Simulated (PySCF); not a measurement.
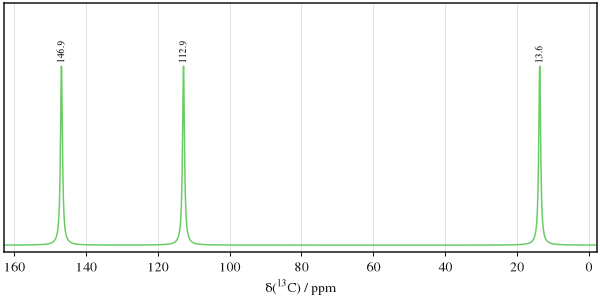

GIAO shifts, WP04/pcSseg-1, PySCF 2.14.0, at a PBE0-D3(BJ)/def2-SVP geometry (no frequency check), against TMS for ¹³C computed at the same level. Gas phase, fully decoupled, line heights follow the number of nuclei, widths are arbitrary (no quadrupolar broadening); values of one conformer, averaged over nuclei that symmetry or rotation about single bonds exchange, these motions taken as fast; other conformers aren't averaged in.

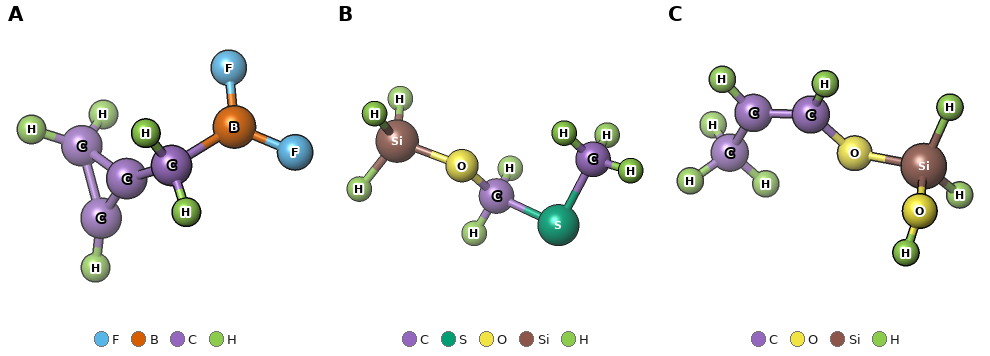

Which structure fits the spectrum? Choose among the lettered structures.

Answer. Structure C, C₃H₈O₂Si, SMILES C/C=C\O[SiH2]O. Its ¹³C signals: 146.9 (1 C), 112.9 (1 C), 13.6 (1 C) ppm.

Cost: 3 timed runs behind this (WP04/pcSseg-1 NMR shielding; inputs of 12 to 14 atoms) needed 15 to 22 s of wall time each, on one thread of Arm Neoverse N1 or Arm Neoverse V1. The hosts were shared with other jobs, which can slow a run.
